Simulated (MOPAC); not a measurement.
# MNDO run of C8H10 (p-xylene)

Aim: the vertical ionisation energy of C8H10 (p-xylene) at MNDO, from 2 runs. 

Program for the calculation: MOPAC 23.2.5.

2 further runs of the same task are left out: 2 set aside as unsound or not needed.

**1. The structure to begin with**

C8H10 has 18 atoms, charge 0, and is taken as a singlet. As SMILES, `Cc1ccc(C)cc1`. The shape was relaxed beforehand at MNDO.

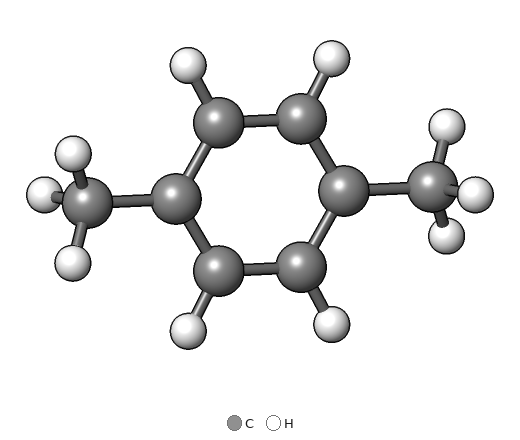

Viewed from a chosen angle; carbon grey, hydrogen white.

**2. The harmonic vibrations at MNDO**

Contents of job.mop:

```
MNDO THERMO FORCE SINGLET AUX(PRECISION=6) T=10M THREADS=1
MNDO frequencies
Cc1ccc(C)cc1
C      1.656390 +1    -2.326210 +1    -0.685846 +1
C      0.805946 +1    -1.133570 +1    -0.342255 +1
C      1.225339 +1     0.179765 +1    -0.654741 +1
C      0.437716 +1     1.293791 +1    -0.321468 +1
C     -0.801966 +1     1.142582 +1     0.340953 +1
C     -1.653622 +1     2.335042 +1     0.682177 +1
C     -1.220989 +1    -0.170701 +1     0.654113 +1
C     -0.433246 +1    -1.284702 +1     0.321040 +1
H      2.346887 +1    -2.563351 +1     0.151672 +1
H      2.273277 +1    -2.149388 +1    -1.590856 +1
H      1.043430 +1    -3.229702 +1    -0.883089 +1
H      2.176401 +1     0.346019 +1    -1.164279 +1
H      0.801750 +1     2.288663 +1    -0.585101 +1
H     -2.340670 +1     2.572728 +1    -0.158043 +1
H     -1.041420 +1     3.238372 +1     0.882471 +1
H     -2.274302 +1     2.157761 +1     1.584488 +1
H     -2.171969 +1    -0.337059 +1     1.163776 +1
H     -0.796931 +1    -2.279519 +1     0.585326 +1
```

Launch:

```bash
$ mopac job.mop
```

job.out, cut to the lines that bear on the results:

```text
MOPAC v23.2.5
MNDO CALCULATION RESULTS
[...]
           Empirical Formula: C8 H10  =    18 atoms
      MOLECULAR POINT GROUP   :   C2h
[...]
 DIPOLE           X         Y         Z       TOTAL
 POINT-CHG.     0.000     0.000     0.000     0.000
 HYBRID        -0.000     0.000     0.000     0.000
 SUM           -0.000     0.000     0.000     0.000
          GRADIENT NORM =   0.04421
[...]
          ZERO POINT ENERGY     102.273 KCAL/MOL
[...]
 FREQUENCY           100.73         C  6 -- H 14         +17.3% (454.7%)      0.0%
[...]
 FREQUENCY           102.09         C  1 -- H  9         +16.6% (427.2%)      0.0%
[...]
 FREQUENCY          3394.53         C  4 -- H 13         +24.6% ( 50.1%)    100.0%
[...]
 FREQUENCY          3394.53         C  7 -- H 17         +24.6% ( 50.1%)    100.0%
[...]
 FREQUENCY          3403.74         C  3 -- H 12         +24.5% ( 49.9%)    100.0%
[...]
 FREQUENCY          3406.50         C  8 -- H 18         +24.4% ( 49.9%)    100.0%
[...]
   TEMP. (K)   PARTITION FUNCTION   H.O.F.    ENTHALPY  HEAT CAPACITY ENTROPY
                                   KCAL/MOL   CAL/MOLE    CAL/K/MOL  CAL/K/MOL
 298.00  VIB.     0.5499D+02                  3077.6323    22.3411    18.2907
         ROT.     0.1492D+06                   888.2803     2.9808    26.6543
         INT.     0.8204D+07                  3965.9126    25.3220    44.9449
         TRA.     0.1058D+28                  1480.4672     4.9680    39.8942
         TOT.                        5.640    5446.3798    30.2900    84.8391
 200.00  VIB.     0.1043D+02                  1309.8550    13.9593    11.2081
         ROT.     0.8203D+05                   596.1613     2.9808    25.4656
[...]
           FORCE CONSTANT IN CARTESIAN COORDINATES (Millidynes/A)
    ATOM   CHEMICAL       X               Y               Z
   NUMBER   SYMBOL  FORCE CONSTANT  FORCE CONSTANT  FORCE CONSTANT
      1       C        9.405127        9.214518        8.754071
      2       C       12.320925       10.974991        2.940741
      3       C       11.516847       11.775906        2.513173
      4       C       11.517031       11.775717        2.513179
      5       C       12.320925       10.974991        2.940741
      6       C        9.405127        9.214518        8.754071
      7       C       11.516847       11.775906        2.513173
      8       C       11.517031       11.775717        2.513179
      9       H        1.431597        0.691677        5.330228
     10       H        1.556639        4.124625        1.845679
[...]
 * JOB ENDED NORMALLY *
[...]
```

Run time: 0.2 s. Hardware: 1 thread of Arm Neoverse V2, shared host.

**3. The doublet cation: the energy at MNDO**

Contents of run.mop:

```
MNDO DOUBLET CHARGE=1 DISP 1SCF AUX(PRECISION=9) THREADS=1


C      1.656390 +1    -2.326210 +1    -0.685846 +1
C      0.805946 +1    -1.133570 +1    -0.342255 +1
C      1.225339 +1     0.179765 +1    -0.654741 +1
C      0.437716 +1     1.293791 +1    -0.321468 +1
C     -0.801966 +1     1.142582 +1     0.340953 +1
C     -1.653622 +1     2.335042 +1     0.682177 +1
C     -1.220989 +1    -0.170701 +1     0.654113 +1
C     -0.433246 +1    -1.284702 +1     0.321040 +1
H      2.346887 +1    -2.563351 +1     0.151672 +1
H      2.273277 +1    -2.149388 +1    -1.590856 +1
H      1.043430 +1    -3.229702 +1    -0.883089 +1
H      2.176401 +1     0.346019 +1    -1.164279 +1
H      0.801750 +1     2.288663 +1    -0.585101 +1
H     -2.340670 +1     2.572728 +1    -0.158043 +1
H     -1.041420 +1     3.238372 +1     0.882471 +1
H     -2.274302 +1     2.157761 +1     1.584488 +1
H     -2.171969 +1    -0.337059 +1     1.163776 +1
H     -0.796931 +1    -2.279519 +1     0.585326 +1
```

Launch:

```bash
$ mopac run.mop
```

run.out, cut to the lines that bear on the results:

```text
MOPAC v23.2.5
MNDO CALCULATION RESULTS
[...]
           Empirical Formula: C8 H10  =    18 atoms
      MOLECULAR POINT GROUP   :   C2h
[...]
     SCF FIELD WAS ACHIEVED
[...]
                              SUM =        205.98568 KCAL/MOL = FINAL HEAT OF FORMATION
          TOTAL ENERGY            =      -1156.01272 EV
          ELECTRONIC ENERGY       =      -5342.76008 EV
          CORE-CORE REPULSION     =       4186.74735 EV
          COSMO AREA              =        158.57 SQUARE ANGSTROMS
          COSMO VOLUME            =        152.79 CUBIC ANGSTROMS
          IONIZATION POTENTIAL    =         14.911316 EV
          ALPHA SOMO LUMO (EV)    =        -14.911 -6.140
          BETA  SOMO LUMO (EV)    =        -15.167 -8.207
          NO. OF ALPHA ELECTRONS  =         21
          NO. OF BETA  ELECTRONS  =         20
          MOLECULAR WEIGHT        =        106.1670         POINT GROUP:  C2h
[...]
              NET ATOMIC CHARGES AND DIPOLE CONTRIBUTIONS
  ATOM NO.   TYPE          CHARGE      No. of ELECS.   s-Pop       p-Pop
    1          C           0.012341        3.9877     1.21593     2.77173
    2          C           0.121070        3.8789     1.22957     2.64936
    3          C          -0.018056        4.0181     1.22322     2.79483
    4          C          -0.017167        4.0172     1.22328     2.79388
    5          C           0.121082        3.8789     1.22958     2.64934
    6          C           0.012339        3.9877     1.21593     2.77173
    7          C          -0.018035        4.0180     1.22323     2.79481
    8          C          -0.017162        4.0172     1.22328     2.79388
    9          H           0.066095        0.9339     0.93390
   10          H           0.049119        0.9509     0.95088
   11          H           0.049387        0.9506     0.95061
   12          H           0.118609        0.8814     0.88139
[...]
 DIPOLE           X         Y         Z       TOTAL
 POINT-CHG.     0.000     0.000    -0.001     0.001
 HYBRID         0.000    -0.000     0.000     0.000
 SUM            0.000     0.000    -0.001     0.001
[...]
                    (S**2)  =    0.803425
[...]
 * JOB ENDED NORMALLY *
[...]
```

Run time: 0.04 s. Hardware: 1 thread of Arm Neoverse V2, shared host.

**4. Results**

Level: MNDO.

| quantity | value |
| --- | --- |
| run 2, MNDO: heat of formation | 5.6 kcal/mol |
| run 2, MNDO: lowest harmonic wavenumber | 101 cm⁻¹ |
| run 2, MNDO: highest harmonic wavenumber | 3406 cm⁻¹ |
| run 2, MNDO: zero-point energy | 427.9 kJ/mol |
| doublet cation: total energy | -42.48268 Eh |
| doublet cation: HOMO energy (over α and β) | -14.91 eV |
| doublet cation: LUMO energy (over α and β) | -8.21 eV |
| doublet cation: heat of formation | 206.0 kcal/mol |
| doublet cation: ⟨S²⟩ | 0.803 |
| vertical ionisation energy (to the doublet cation) | 8.688 eV |

What this shows: Removing an electron at fixed nuclei costs 8.69 eV (200 kcal/mol). All 48 modes (run 2, MNDO) are real, so the shape is a minimum at this level.
